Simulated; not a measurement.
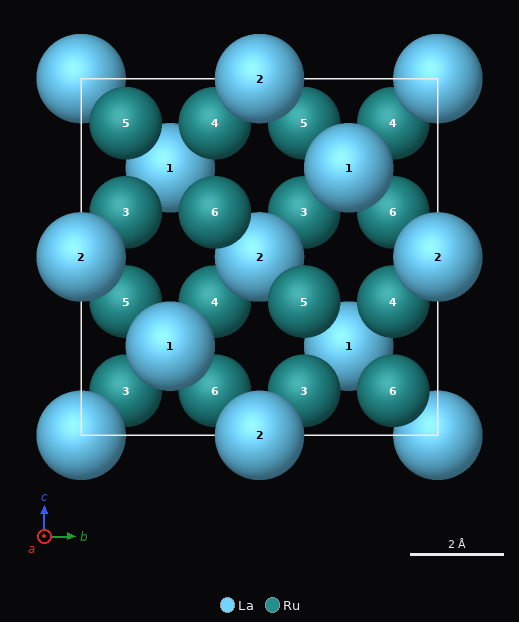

Figure 1. The structure as given in the input (spheres-only view of the cell 4 times as large as that of the calculation, set on its symmetry axes, along the a axis; atoms are numbered from 1 in the order of the input). An atom can appear more than once, as a periodic image.

## Geometry relaxation, with input and output: LaRu₂ (part 1 of 2)

System: LaRu₂ (6 atoms in the cell).
Method: DFT PBEsol, scalar-relativistic, plane waves, PAW, no spin polarisation.

The structure was built on a prototype by a generator; it need not be a known phase. Figures and captions count atoms from 1; the log counts them from 0 in places.

### The input
```yaml
crystal:
  lattice:
    - [0.0, 3.86780625, 3.86780625]
    - [3.86780625, 0.0, 3.86780625]
    - [3.86780625, 3.86780625, 0.0]
  atoms:
    - { symbol: La, position: [0.75, 0.75, 0.75] }
    - { symbol: La, position: [0.5, 0.5, 0.5] }
    - { symbol: Ru, position: [0.125, 0.125, 0.125] }
    - { symbol: Ru, position: [0.625, 0.125, 0.125] }
    - { symbol: Ru, position: [0.125, 0.625, 0.125] }
    - { symbol: Ru, position: [0.125, 0.125, 0.625] }
basis:
  ecutwfc: 420
kpoints:
  mp_grid: { grid: [8, 8, 8] }
hamiltonian:
  xc: pbesol
scf:
  occupations: { method: gaussian, width: 0.05 }
output:
  forces: true
  stress: true
  eigenvalues: true
  write_density: true
  write_potential: true
  elf: true
  volumetric_format: npy
relax:
  adjacent_minimum: "off"
  f_tol: 0.005
  max_steps: 80
  cell: { stress_tol: 0.05 }
```

Run as:
```bash
dft run input.yaml --threads 8 --pin off --max-ram 14336MiB --backend cpu --events-out ev --progress --plain --runs-dir out
```

### Output
```
Engine: dft, aarch64-unknown-linux-gnu
Pseudopotentials: kind: paw
Pseudopotential: La, paw, valence charge 11, recommended cutoff 420 eV (normal), La.paw
Pseudopotential: Ru, paw, valence charge 16, recommended cutoff 420 eV (normal), Ru.paw
Functional definition: PBEsol
  exchange = pbesol_x
  correlation = pbesol_c
Crystal: 6 atoms, lattice volume = 115.724 Å³
Basis set: ecut = 420 eV, 2229 PW (Γ), exchange–correlation on 80×80×80 points (8 copies of the dense FFT grid, shifted against one another)
Bands: 52, of which v1, the nominal top of the filled ones, is band 43 counted from 1 (42 counted from 0)
Symmetry: 48 space group operations
Space group: Fd-3m (ITA 227), of the structure as read, at distance tolerance 4.9e-5 Å
k-points: 29 of 512
Non-local potential: La, projectors of the file, l = 0: 3, l = 1: 2, l = 2: 2, l = 3: 3
Non-local potential: Ru, projectors of the file, l = 0: 3, l = 1: 2, l = 2: 2, l = 3: 1
PAW form: soft (Blöchl's): semilocal exchange-correlation on the pseudo side does not see the compensation charge
PAW frozen core: La, regenerated for the run's functional, and the local potential with it (the file was generated under x = pbe(κ = 0.804, μ = 0.2195149727645171), c = pbe(β = 0.06672455060314922))
PAW frozen core: Ru, regenerated for the run's functional, and the local potential with it (the file was generated under x = pbe(κ = 0.804, μ = 0.2195149727645171), c = pbe(β = 0.06672455060314922))
PAW one-centre angular grid: La, 590 points (default); XC on 64 Gauss nodes
PAW one-centre angular grid: Ru, 590 points (default); XC on 64 Gauss nodes
Initial density: superposition of atomic densities (neutral atoms: chi_scale 0, normalization atom), corrected by the library's trained network
Initial wavefunctions: pseudopotential atomic-orbital guess
Functional: x = pbesol(κ = 0.804, μ = 0.12345679012345678), c = pbesol(β = 0.046)
SCF iter   1: F=—  HF=-35588.768994 eV  |F-HF|=—  |Δ(HF+E_count)|=         —  Δρ=6.03e-3  dr2=4.16e-2  ethr=1.77e-3  ⟨swp⟩=6.9  Hψ=5615  notcnv=0  defer=5
preconditioner: auto → Kerker (q_TF=auto, 2.597 Å⁻¹)  [metal: Δε(μ)=0.014 eV  Ē_g=6.886 eV  σ=0.050 eV  W_gap=0.16  n_scr=26 (ndim 8)  ℏωp=24.4 eV  f_vac=0.000  D(μ)=9.71/eV (n_scr^D=112)]
SCF iter   2: F=—  HF=-35588.766997 eV  |F-HF|=—  |Δ(HF+E_count)|=   2.00e-3  Δρ=2.88e-3  dr2=1.14e-2  ethr=4.84e-5  ⟨swp⟩=2.2  Hψ=3126  notcnv=0  defer=89
SCF iter   3: F=—  HF=-35588.765431 eV  |F-HF|=—  |Δ(HF+E_count)|=   1.57e-3  Δρ=9.71e-4  dr2=1.02e-3  ethr=1.33e-5  ⟨swp⟩=2.0  Hψ=1939  notcnv=0  defer=89
SCF iter   4: F=—  HF=-35588.765257 eV  |F-HF|=—  |Δ(HF+E_count)|=   1.74e-4  Δρ=3.68e-4  dr2=1.48e-4  ethr=1.18e-6  ⟨swp⟩=2.1  Hψ=2194  notcnv=0  defer=89
SCF iter   5: F=—  HF=-35588.765219 eV  |F-HF|=—  |Δ(HF+E_count)|=   3.83e-5  Δρ=7.56e-5  dr2=9.97e-6  ethr=1.72e-7  ⟨swp⟩=2.1  Hψ=2381  notcnv=0  defer=89
SCF iter   6: F=—  HF=-35588.765210 eV  |F-HF|=—  |Δ(HF+E_count)|=   8.95e-6  Δρ=1.37e-5  dr2=3.39e-7  ethr=1.16e-8  ⟨swp⟩=2.1  Hψ=2150  notcnv=0  defer=89
SCF iter   7: F=-35588.765209 eV  HF=-35588.765210 eV  |F-HF|=8.88e-9  |Δ(HF+E_count)|=   5.31e-8  Δρ=3.48e-6  dr2=1.66e-8  ethr=1.16e-10  ⟨swp⟩=17.3  Hψ=12560  notcnv=0
SCF 1 converged in 7 iterations: F = -35588.765209 eV  dr2 = 1.66e-8
  Residual-converged pass: ⟨swp⟩=1.0  Hψ=1625  notcnv=0  max |occ|·‖R‖ = 7.0e-9 eV (tolerance 1.0e-8 eV)  dr2=1.66e-8  dr2_onsite=2.14e-10  max |Δocc| = 1.2e-10
  greatest PAW one-centre occupation: 0.999 electrons in one spin orbital (limit 2), on the Ru atom at site 5 (counted from 0), in its partial waves of l = 0
relax step   1: F+E_penalty+E_count = -35588.76520950 eV  Δ(F+E_penalty+E_count) = +0.000e0 eV  max|allowed force component| = 9.155e-19 eV/Å  Δτ_max = 0.0000 Å  P = -7.642 GPa  Ω = 115.724 Å³  (7 SCF iters, dr2 threshold 1.00e-7 eV, accepted)
Crystal: 6 atoms, lattice volume = 101.013 Å³
Basis set: ecut = 420 eV, 1989 PW (Γ), exchange–correlation on 80×80×80 points (8 copies of the dense FFT grid, shifted against one another)
Initial density: handed on by an earlier stage of this run
Initial wavefunctions: those handed on with the density
iter 1 solved again at ethr=2.73e-3 eV; its pass at ethr=3.10e-3 eV (dr2=2.34e0 eV) is discarded
SCF iter   1: F=—  HF=-35588.844371 eV  |F-HF|=—  |Δ(HF+E_count)|=         —  Δρ=3.02e-2  dr2=2.34e0  ethr=2.73e-3  ⟨swp⟩=1.2  Hψ=9486  notcnv=0
preconditioner: auto → Kerker (q_TF=auto, 2.656 Å⁻¹)  [metal: Δε(μ)=0.013 eV  Ē_g=7.312 eV  σ=0.050 eV  W_gap=0.15  n_scr=26 (ndim 8)  ℏωp=26.1 eV  f_vac=0.000  D(μ)=6.75/eV (n_scr^D=64)]
SCF iter   2: F=—  HF=-35588.563412 eV  |F-HF|=—  |Δ(HF+E_count)|=   2.81e-1  Δρ=1.08e-2  dr2=3.27e-1  ethr=2.72e-3  ⟨swp⟩=3.4  Hψ=2462  notcnv=0  defer=19
SCF iter   3: F=—  HF=-35588.523002 eV  |F-HF|=—  |Δ(HF+E_count)|=   4.04e-2  Δρ=3.37e-3  dr2=1.50e-2  ethr=3.81e-4  ⟨swp⟩=3.3  Hψ=2232  notcnv=0  defer=59
SCF iter   4: F=—  HF=-35588.518868 eV  |F-HF|=—  |Δ(HF+E_count)|=   4.13e-3  Δρ=7.91e-4  dr2=1.48e-3  ethr=1.74e-5  ⟨swp⟩=2.5  Hψ=2823  notcnv=0  defer=77
SCF iter   5: F=—  HF=-35588.518688 eV  |F-HF|=—  |Δ(HF+E_count)|=   1.79e-4  Δρ=1.82e-4  dr2=3.76e-5  ethr=1.72e-6  ⟨swp⟩=2.0  Hψ=2290  notcnv=0  defer=78
SCF iter   6: F=—  HF=-35588.518685 eV  |F-HF|=—  |Δ(HF+E_count)|=   3.49e-6  Δρ=4.67e-5  dr2=3.04e-6  ethr=4.37e-8  ⟨swp⟩=2.0  Hψ=2339  notcnv=0  defer=79
SCF iter   7: F=-35588.518685 eV  HF=-35588.518685 eV  |F-HF|=1.31e-7  |Δ(HF+E_count)|=   2.07e-7  Δρ=1.24e-5  dr2=1.78e-7  ethr=6.98e-10  ⟨swp⟩=17.2  Hψ=13924  notcnv=0
SCF 2 converged in 7 iterations: F = -35588.518685 eV  dr2 = 1.78e-7
  Residual-converged pass: ⟨swp⟩=1.1  Hψ=1626  notcnv=0  max |occ|·‖R‖ = 7.0e-9 eV (tolerance 1.0e-8 eV)  dr2=1.78e-7  dr2_onsite=1.05e-8  max |Δocc| = 3.4e-10
  greatest PAW one-centre occupation: 0.999 electrons in one spin orbital (limit 2), on the Ru atom at site 3 (counted from 0), in its partial waves of l = 0
relax step   2: F+E_penalty+E_count = -35588.51868467 eV  Δ(F+E_penalty+E_count) = +2.465e-1 eV  max|allowed force component| = 1.947e-17 eV/Å  Δτ_max = 0.0000 Å  P = +15.840 GPa  Ω = 101.013 Å³  energy of the carried Pulay correction = +2.018e-3 eV  (7 SCF iters, dr2 threshold 6.00e-7 eV, rejected (line search))
Crystal: 6 atoms, lattice volume = 110.488 Å³
Basis set: ecut = 420 eV, 2109 PW (Γ), exchange–correlation on 80×80×80 points (8 copies of the dense FFT grid, shifted against one another)
iter 1 solved again at ethr=1.25e-3 eV; its pass at ethr=3.10e-3 eV (dr2=1.08e0 eV) is discarded
SCF iter   1: F=—  HF=-35589.076444 eV  |F-HF|=—  |Δ(HF+E_count)|=         —  Δρ=1.96e-2  dr2=1.10e0  ethr=1.25e-3  ⟨swp⟩=1.2  Hψ=7679  notcnv=0
preconditioner: auto → Kerker (q_TF=auto, 2.617 Å⁻¹)  [metal: Δε(μ)=0.005 eV  Ē_g=7.077 eV  σ=0.050 eV  W_gap=0.06  n_scr=26 (ndim 8)  ℏωp=25.0 eV  f_vac=0.000  D(μ)=10.06/eV (n_scr^D=136)]
SCF iter   2: F=—  HF=-35588.948419 eV  |F-HF|=—  |Δ(HF+E_count)|=   1.28e-1  Δρ=8.09e-3  dr2=2.21e-1  ethr=1.25e-3  ⟨swp⟩=3.2  Hψ=1908  notcnv=0
SCF iter   3: F=—  HF=-35588.917002 eV  |F-HF|=—  |Δ(HF+E_count)|=   3.14e-2  Δρ=2.37e-3  dr2=9.72e-3  ethr=2.57e-4  ⟨swp⟩=3.7  Hψ=3187  notcnv=0
SCF iter   4: F=—  HF=-35588.913852 eV  |F-HF|=—  |Δ(HF+E_count)|=   3.15e-3  Δρ=5.68e-4  dr2=8.39e-4  ethr=1.13e-5  ⟨swp⟩=2.9  Hψ=3081  notcnv=0  defer=10
SCF iter   5: F=—  HF=-35588.913765 eV  |F-HF|=—  |Δ(HF+E_count)|=   8.73e-5  Δρ=1.21e-4  dr2=1.19e-5  ethr=9.75e-7  ⟨swp⟩=2.0  Hψ=1929  notcnv=0  defer=11
SCF iter   6: F=—  HF=-35588.913761 eV  |F-HF|=—  |Δ(HF+E_count)|=   4.04e-6  Δρ=4.57e-5  dr2=3.24e-6  ethr=1.38e-8  ⟨swp⟩=2.0  Hψ=2738  notcnv=0  defer=11
SCF iter   7: F=—  HF=-35588.913765 eV  |F-HF|=—  |Δ(HF+E_count)|=   4.34e-6  Δρ=6.15e-6  dr2=3.65e-8  ethr=3.77e-9  ⟨swp⟩=2.0  Hψ=1872  notcnv=0  defer=11
SCF iter   8: F=—  HF=-35588.913765 eV  |F-HF|=—  |Δ(HF+E_count)|=   4.30e-9  Δρ=1.26e-6  dr2=1.21e-9  ethr=4.25e-11  ⟨swp⟩=2.0  Hψ=2733  notcnv=0  defer=11
SCF iter   9: F=—  HF=-35588.913765 eV  |F-HF|=—  |Δ(HF+E_count)|=  1.46e-11  Δρ=2.70e-7  dr2=9.48e-11  ethr=1.41e-12  ⟨swp⟩=2.4  Hψ=2529  notcnv=0  defer=11
SCF iter  10: F=-35588.913765 eV  HF=-35588.913765 eV  |F-HF|=0.00e0  |Δ(HF+E_count)|=  2.91e-11  Δρ=3.63e-8  dr2=2.12e-12  ethr=1.00e-12  ⟨swp⟩=8.3  Hψ=8564  notcnv=0
SCF 3 converged in 10 iterations: F = -35588.913765 eV  dr2 = 2.12e-12
relax step   3: F+E_penalty+E_count = -35588.91376526 eV  Δ(F+E_penalty+E_count) = -1.486e-1 eV  max|allowed force component| = 9.445e-18 eV/Å  Δτ_max = 0.0000 Å  P = -1.130 GPa  Ω = 110.488 Å³  energy of the carried Pulay correction = +6.882e-4 eV  (10 SCF iters, accepted)
Crystal: 6 atoms, lattice volume = 109.627 Å³
iter 1 solved again at ethr=1.03e-5 eV; its pass at ethr=3.10e-3 eV (dr2=8.88e-3 eV) is discarded
SCF iter   1: F=—  HF=-35588.917887 eV  |F-HF|=—  |Δ(HF+E_count)|=         —  Δρ=1.76e-3  dr2=8.73e-3  ethr=1.03e-5  ⟨swp⟩=2.0  Hψ=6426  notcnv=0
preconditioner: auto → Kerker (q_TF=auto, 2.620 Å⁻¹)  [metal: Δε(μ)=0.015 eV  Ē_g=7.067 eV  σ=0.050 eV  W_gap=0.17  n_scr=26 (ndim 8)  ℏωp=25.1 eV  f_vac=0.000  D(μ)=9.50/eV (n_scr^D=112)]
SCF iter   2: F=—  HF=-35588.916884 eV  |F-HF|=—  |Δ(HF+E_count)|=   1.00e-3  Δρ=7.10e-4  dr2=1.65e-3  ethr=1.01e-5  ⟨swp⟩=1.1  Hψ=1511  notcnv=0
SCF iter   3: F=—  HF=-35588.916672 eV  |F-HF|=—  |Δ(HF+E_count)|=   2.12e-4  Δρ=2.13e-4  dr2=6.69e-5  ethr=1.92e-6  ⟨swp⟩=2.0  Hψ=1925  notcnv=0
SCF iter   4: F=—  HF=-35588.916652 eV  |F-HF|=—  |Δ(HF+E_count)|=   2.06e-5  Δρ=6.62e-5  dr2=1.06e-5  ethr=7.77e-8  ⟨swp⟩=2.0  Hψ=2732  notcnv=0
iter 5 did not close the SCF: its close was put off for the readings that it lacked (scf_convergence_deferred on its scf_iter line)
SCF iter   5: F=-35588.916650 eV  HF=-35588.916651 eV  |F-HF|=1.82e-7  |Δ(HF+E_count)|=   1.17e-6  Δρ=1.55e-5  dr2=2.65e-7  ethr=1.23e-8  ⟨swp⟩=2.0  Hψ=2354  notcnv=0
SCF iter   6: F=-35588.916651 eV  HF=-35588.916651 eV  |F-HF|=1.24e-8  |Δ(HF+E_count)|=   5.20e-8  Δρ=3.32e-6  dr2=1.71e-8  ethr=3.08e-10  ⟨swp⟩=9.9  Hψ=11861  notcnv=0
SCF 4 converged in 6 iterations: F = -35588.916651 eV  dr2 = 1.71e-8
  greatest PAW one-centre occupation: 0.999 electrons in one spin orbital (limit 2), on the Ru atom at site 2 (counted from 0), in its partial waves of l = 0
relax step   4: F+E_penalty+E_count = -35588.91665061 eV  Δ(F+E_penalty+E_count) = -2.885e-3 eV  max|allowed force component| = 1.499e-17 eV/Å  Δτ_max = 0.0000 Å  P = +0.108 GPa  Ω = 109.627 Å³  energy of the carried Pulay correction = +8.044e-4 eV  (6 SCF iters, dr2 threshold 6.00e-7 eV, accepted)
Crystal: 6 atoms, lattice volume = 109.700 Å³
iter 1 solved again at ethr=7.42e-8 eV; its pass at ethr=3.10e-3 eV (dr2=6.38e-5 eV) is discarded
SCF iter   1: F=—  HF=-35588.916675 eV  |F-HF|=—  |Δ(HF+E_count)|=         —  Δρ=1.52e-4  dr2=6.49e-5  ethr=7.42e-8  ⟨swp⟩=2.0  Hψ=6481  notcnv=0
preconditioner: auto → Kerker (q_TF=auto, 2.620 Å⁻¹)  [metal: Δε(μ)=0.004 eV  Ē_g=7.068 eV  σ=0.050 eV  W_gap=0.05  n_scr=26 (ndim 8)  ℏωp=25.1 eV  f_vac=0.000  D(μ)=9.59/eV (n_scr^D=112)]
SCF iter   2: F=—  HF=-35588.916670 eV  |F-HF|=—  |Δ(HF+E_count)|=   4.91e-6  Δρ=6.05e-5  dr2=1.19e-5  ethr=7.42e-8  ⟨swp⟩=1.1  Hψ=1511  notcnv=0
SCF iter   3: F=—  HF=-35588.916666 eV  |F-HF|=—  |Δ(HF+E_count)|=   3.93e-6  Δρ=1.81e-5  dr2=5.21e-7  ethr=1.39e-8  ⟨swp⟩=2.0  Hψ=1920  notcnv=0
SCF iter   4: F=—  HF=-35588.916666 eV  |F-HF|=—  |Δ(HF+E_count)|=   1.52e-7  Δρ=4.79e-6  dr2=5.92e-8  ethr=6.06e-10  ⟨swp⟩=2.0  Hψ=2702  notcnv=0
iter 5 did not close the SCF: its close was put off for the readings that it lacked (scf_convergence_deferred on its scf_iter line)
SCF iter   5: F=-35588.916666 eV  HF=-35588.916666 eV  |F-HF|=6.48e-10  |Δ(HF+E_count)|=   6.61e-9  Δρ=1.09e-6  dr2=1.14e-9  ethr=6.88e-11  ⟨swp⟩=2.0  Hψ=2342  notcnv=0
SCF iter   6: F=-35588.916666 eV  HF=-35588.916666 eV  |F-HF|=5.09e-11  |Δ(HF+E_count)|=  2.47e-10  Δρ=2.42e-7  dr2=8.83e-11  ethr=1.33e-12  ⟨swp⟩=5.6  Hψ=8547  notcnv=0
SCF 5 converged in 6 iterations: F = -35588.916666 eV  dr2 = 8.83e-11
relax step   5: F+E_penalty+E_count = -35588.91666580 eV  Δ(F+E_penalty+E_count) = -1.519e-5 eV  max|allowed force component| = 1.393e-17 eV/Å  Δτ_max = 0.0000 Å  P = +0.002 GPa  Ω = 109.700 Å³  energy of the carried Pulay correction = +7.946e-4 eV  (6 SCF iters, dr2 threshold 2.94e-8 eV, accepted)
Basis set: ecut = 420 eV, 2109 PW (Γ), exchange–correlation on 72×72×72 points (8 copies of the dense FFT grid, shifted against one another)
Initial wavefunctions: pseudopotential atomic-orbital guess (no wavefunctions were taken with the density)
iter 1 solved again at ethr=1.26e-6 eV; its pass at ethr=3.10e-3 eV (dr2=1.08e-3 eV) is discarded
SCF iter   1: F=—  HF=-35588.915653 eV  |F-HF|=—  |Δ(HF+E_count)|=         —  Δρ=8.84e-5  dr2=1.34e-6  ethr=1.26e-6  ⟨swp⟩=3.0  Hψ=9799  notcnv=0
eigensolver tolerance schedule: the retry pair's looser diagonalisation over-reported the residual by 804.78 of it (diagonalisation noise at 0.49 of the residual, at the tolerance the schedule requests for it); recorded, not acted on — ethr = c·dr2/N_el stays at c = 1.0e-1
preconditioner: auto → Kerker (q_TF=auto, 2.620 Å⁻¹)  [metal: Δε(μ)=0.004 eV  Ē_g=7.068 eV  σ=0.050 eV  W_gap=0.04  n_scr=26 (ndim 8)  ℏωp=25.1 eV  f_vac=0.000  D(μ)=9.58/eV (n_scr^D=112)]
SCF iter   2: F=—  HF=-35588.915664 eV  |F-HF|=—  |Δ(HF+E_count)|=   1.07e-5  Δρ=4.46e-5  dr2=3.17e-7  ethr=1.56e-9  ⟨swp⟩=3.0  Hψ=2923  notcnv=0
SCF iter   3: F=—  HF=-35588.915664 eV  |F-HF|=—  |Δ(HF+E_count)|=   7.23e-8  Δρ=4.70e-6  dr2=3.32e-9  ethr=3.69e-10  ⟨swp⟩=2.6  Hψ=2744  notcnv=0
SCF iter   4: F=—  HF=-35588.915664 eV  |F-HF|=—  |Δ(HF+E_count)|=   1.80e-9  Δρ=5.05e-7  dr2=1.27e-10  ethr=3.86e-12  ⟨swp⟩=2.0  Hψ=2715  notcnv=0
iter 5 did not close the SCF: its close was put off for the readings that it lacked (scf_convergence_deferred on its scf_iter line)
SCF iter   5: F=-35588.915664 eV  HF=-35588.915664 eV  |F-HF|=0.00e0  |Δ(HF+E_count)|=  2.18e-11  Δρ=8.29e-8  dr2=3.64e-12  ethr=1.00e-12  ⟨swp⟩=1.0  Hψ=1508  notcnv=0
iter 6 did not close the SCF: its close was put off for the readings that it lacked (scf_convergence_deferred on its scf_iter line)
SCF iter   6: F=-35588.915664 eV  HF=-35588.915664 eV  |F-HF|=7.28e-12  |Δ(HF+E_count)|=    0.00e0  Δρ=1.04e-8  dr2=6.18e-14  ethr=1.00e-12  ⟨swp⟩=1.0  Hψ=1508  notcnv=0
iter 7 did not close the SCF: its close was put off for the readings that it lacked (scf_convergence_deferred on its scf_iter line)
SCF iter   7: F=-35588.915664 eV  HF=-35588.915664 eV  |F-HF|=0.00e0  |Δ(HF+E_count)|=    0.00e0  Δρ=3.66e-9  dr2=3.02e-14  ethr=1.00e-12  ⟨swp⟩=1.0  Hψ=1508  notcnv=0
iter 8 did not close the SCF: its close was put off for the readings that it lacked (scf_convergence_deferred on its scf_iter line)
SCF iter   8: F=-35588.915664 eV  HF=-35588.915664 eV  |F-HF|=7.28e-12  |Δ(HF+E_count)|=    0.00e0  Δρ=1.50e-9  dr2=1.39e-15  ethr=1.00e-12  ⟨swp⟩=1.0  Hψ=1508  notcnv=0
SCF iter   9: F=-35588.915664 eV  HF=-35588.915664 eV  |F-HF|=7.28e-12  |Δ(HF+E_count)|=  7.28e-12  Δρ=1.63e-10  dr2=3.64e-17  ethr=1.00e-12  ⟨swp⟩=4.6  Hψ=4828  notcnv=0
SCF 6 converged in 9 iterations: F = -35588.915664 eV  dr2 = 3.64e-17
relax step   6: F+E_penalty+E_count = -35588.91566421 eV  Δ(F+E_penalty+E_count) = +1.002e-3 eV  max|allowed force component| = 1.658e-17 eV/Å  Δτ_max = 0.0000 Å  P = +0.014 GPa  Ω = 109.700 Å³  stress off target by 1.43e-2 GPa  SCF on the basis re-selected at this cell (its energy is not comparable with the rows above)  (9 SCF iters)
```

The PBEsol cell relaxation behind this (6 atoms in its input) took 11 s (wall time) on 8 threads of Arm Neoverse V2, with a peak memory of 0.72 GiB. The host was shared with other jobs. The program was a development build.
